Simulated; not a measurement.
A series of calculations on C₄H₇N

### Relaxation

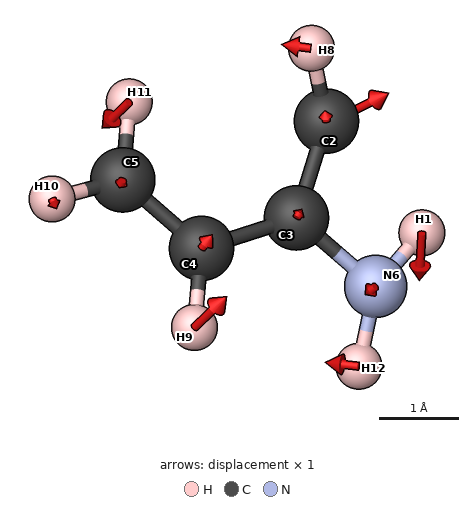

This is a relaxation of C$_{4}$H$_{7}$N (started from a transition state, displaced along its imaginary mode). The starting structure is drawn; red arrows show the displacements, at their true length. The two geometries are superimposed by the best rigid fit.

Style: ball-and-stick. Shown from a free direction.

Method: RKS PBE0-D4/def2-TZVP. (force threshold 0.005 eV/Å; at most 200 steps)

Question: Describe the change and its energy.

Answer: The atom that moves furthest after the best rigid fit is an H atom (0.97 Å). By element the largest moves are H 0.97 Å, C 0.26 Å, N 0.21 Å. Near-neighbour distances that change, for instance: C–C 1.384 → 1.339 Å, H–N 1.047 → 1.008 Å, C–N 1.355 → 1.391 Å, C–H 1.058 → 1.080 Å. Among the angles between lasting bonds that change: H–N–H 136.5° → 111.9°, H–N–C 94.6° → 114.7°, C–C–N 107.2° → 123.7°. Among other motions, groups turn about C–C by about 30°. Over 14 accepted moves (16 points after the start) the energy falls by 1.817 eV. Largest force component: 3.4 eV/Å at the start, 0.0045 eV/Å at the end. The line search rejected the trial steps at points 6, 11 of the run, counted from 0.

### Relaxation

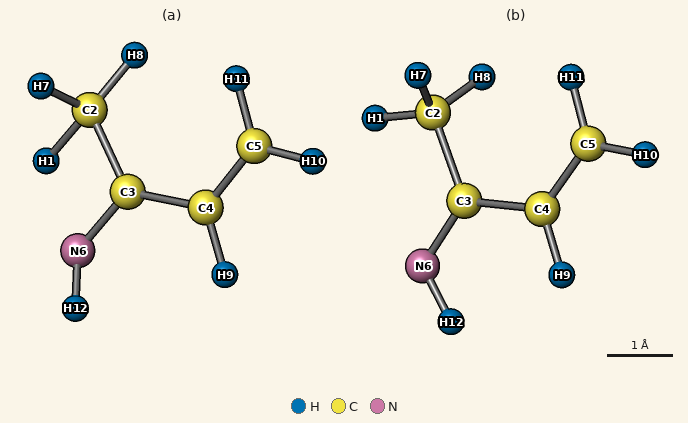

The structure of C4H7N (started from a transition state, displaced along its imaginary mode) before (left) and after (right) a relaxation, at one scale.

The picture is a ball-and-stick view, seen from a free direction.

These are results of an electronic-structure code, RKS PBE0-D4/def2-TZVP, not measurements. (force threshold 0.005 eV/Å; at most 200 steps)

Q: Describe what moved and what it gained.

A: The energy falls by 40.2 kcal/mol in 10 geometry steps. Largest force component: 2.3 eV/Å at the start, 0.0011 eV/Å at the end. The largest move after the best rigid fit is that of H1, 0.71 Å. Largest moves by element: H 0.71 Å, N 0.24 Å, C 0.19 Å. Among the contacts that change: H1–C2 1.188 → 1.088 Å, C2–H8 1.119 → 1.093 Å, N6–H12 1.002 → 1.021 Å, C2–H7 1.106 → 1.093 Å. Bond angles that change, for instance: H1–C2–H8 139.8° → 109.2°, H1–C2–C3 80.0° → 109.2°, C2–C3–N6 104.1° → 118.6°. Among other motions, groups turn about C2–C3 by about 25°, C3–N6 by about 25°.

### Reaction

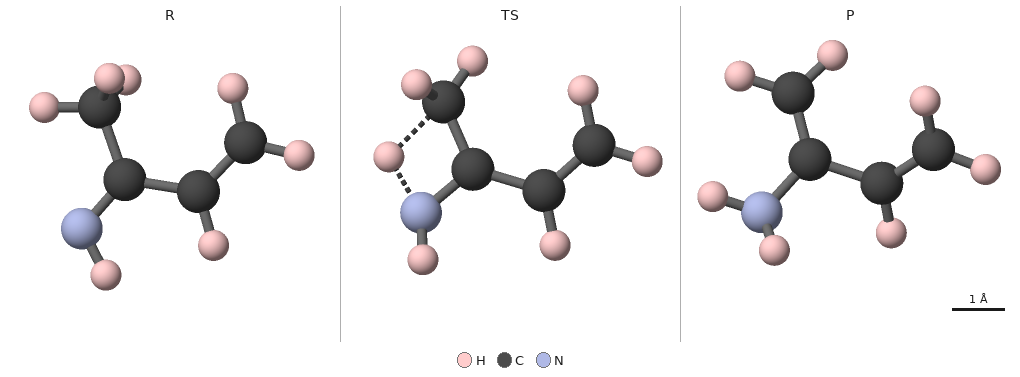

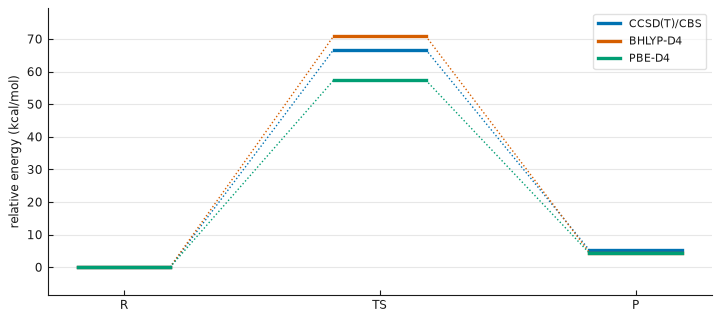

A reaction step of C₄H₇N, with its energy diagram. Style: ball-and-stick. Shown face on. Dashed sticks mark bonds that form or break.

Stationary points at PBE0-D4/def2-TZVP, single-point energies with CCSD(T)/CBS, BHLYP-D4, PBE-D4 (def2-TZVPP where no basis is named). The energies are electronic, without zero-point or thermal terms, and both ends are the minima reached downhill from the saddle, with any fragments still in contact. CCSD(T)/CBS stands for a frozen-core estimate: MP2 correlation extrapolated from def2-TZVPP and def2-QZVPP, CCSD(T) minus MP2 from the smaller set.

### Describe the step and its energetics.

From R over the saddle to P, a bond forms: H–N (2.47 → 1.28 → 1.01 Å). A bond breaks: C–H (1.09 → 1.52 → 2.57 Å). The saddle has one imaginary mode, 1983i cm⁻¹. With CCSD(T)/CBS the barrier is 66.8 kcal/mol from R and 61.5 kcal/mol from P, and P lies 5.2 kcal/mol above R.

```csv
level,barrier from R (kcal/mol),barrier from P (kcal/mol),P less R (kcal/mol)
CCSD(T)/CBS,66.8,61.5,5.2
BHLYP-D4,70.9,66.4,4.5
PBE-D4,57.4,53.1,4.3
```

Against CCSD(T)/CBS, BHLYP-D4 comes closest on the barrier from R (+4.2 kcal/mol) and PBE-D4 misses most (−9.4 kcal/mol).

Wall time of the runs with 12 atoms in the input, where recorded: PBE-D4/def2-TZVPP (3 runs), 1.8 to 2 s each; BHLYP-D4/def2-TZVPP (3 runs), 2.1 to 2.2 s each; PBE0-D4/def2-TZVP (2 runs), 30 to 45 s each; PBE0-D4/def2-TZVP vibrational analysis (3 runs), 2.1 to 2.3 min each. They ran on 4 threads (processor not recorded). Each time covers all that its run computed. The program was a development build.
